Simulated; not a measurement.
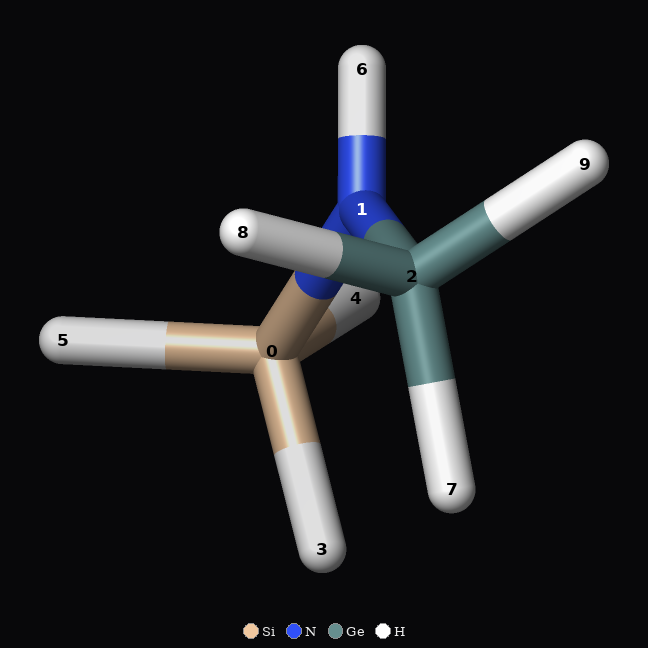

Starting geometry of the run. Atoms are numbered from 0, in the order of the input.

Input:

```yaml
crystal:
  periodic: [false, false, false]
  atoms:
    - {symbol: Si, position_ang: [-1.146787, 0.522250, -0.945597]}
    - {symbol: N, position_ang: [0.461357, 0.319059, -0.375660]}
    - {symbol: Ge, position_ang: [1.020062, -0.675791, 1.066217]}
    - {symbol: H, position_ang: [-1.923733, -0.668457, -0.512929]}
    - {symbol: H, position_ang: [-1.160247, 0.627163, -2.430535]}
    - {symbol: H, position_ang: [-1.835465, 1.735844, -0.416073]}
    - {symbol: H, position_ang: [1.159104, 0.952931, -0.736542]}
    - {symbol: H, position_ang: [-0.018890, -1.787371, 1.262444]}
    - {symbol: H, position_ang: [1.119882, 0.180441, 2.345620]}
    - {symbol: H, position_ang: [2.407818, -1.257169, 0.745853]}
basis:
  gaussian: {orbitals: "6-31G*"}
hamiltonian: {xc: {name: revPBE}}
md: {timestep: 1 fs, n_steps: 20, ensemble: nvt_langevin, temperature: 1500, initial_velocities: maxwell_boltzmann, friction: 0.01, seed: 819}
```

Command:

```sh
dft run in.yaml --threads 2 --pin off --events-out ev --progress --plain --max-ram 32768MiB --backend cpu
```

What the program printed (its end):

```
mean field -65984.28775471 eV, -2424.8778492290 hartree, gradient 1.8e-5 eV, S^2 0.000000; 1 other end points of the search recorded, 0 dependent functions left out
the calculation of the forces begins
reference -65984.28780901 eV, -2424.8778512246 hartree; 30, 30 occupied and 53, 53 virtual orbitals, 1065 factors
md step    20: t =    20.00 fs  T =  1195.4 K  F+E_penalty+E_count = -65984.28775471 eV  E_kin = 1.545112 eV  (26 SCF iters)
Total energy: -65984.28780901 eV, -2424.8778512246 hartree
Atom 0 at    -1.209050     0.565937    -0.865164 Å, force     1.883918    -1.366574     0.707165 eV/Å
Atom 1 at     0.522573     0.395306    -0.447550 Å, force    -1.881133    -0.547364     0.197112 eV/Å
Atom 2 at     1.047730    -0.676833     0.988000 Å, force    -4.417212     1.272538     2.205735 eV/Å
Atom 3 at    -1.885441    -0.751162    -0.561634 Å, force     0.008540     0.126496     0.004580 eV/Å
Atom 4 at    -1.293247     0.756824    -2.295143 Å, force    -0.322634     0.537401    -1.035913 eV/Å
Atom 5 at    -1.777409     1.547832     0.019734 Å, force    -0.915432     1.050805     0.380055 eV/Å
Atom 6 at     1.255381     0.888597    -0.930738 Å, force     0.360840     0.235345    -0.283527 eV/Å
Atom 7 at    -0.270989    -1.724469     1.325778 Å, force     1.693162     0.855001    -0.508126 eV/Å
Atom 8 at     1.300722     0.186554     2.352764 Å, force    -0.315470    -0.493690    -0.555663 eV/Å
Atom 9 at     2.316080    -0.905048     0.503740 Å, force     3.905422    -1.669959    -1.111419 eV/Å
Dipole moment:     0.151137     0.015210    -0.105146 e Å
```

The run converged.

Run time: the run behind this (10 atoms in its input) took 57 s (wall time) on 2 threads (processor not recorded). The program was a development build.
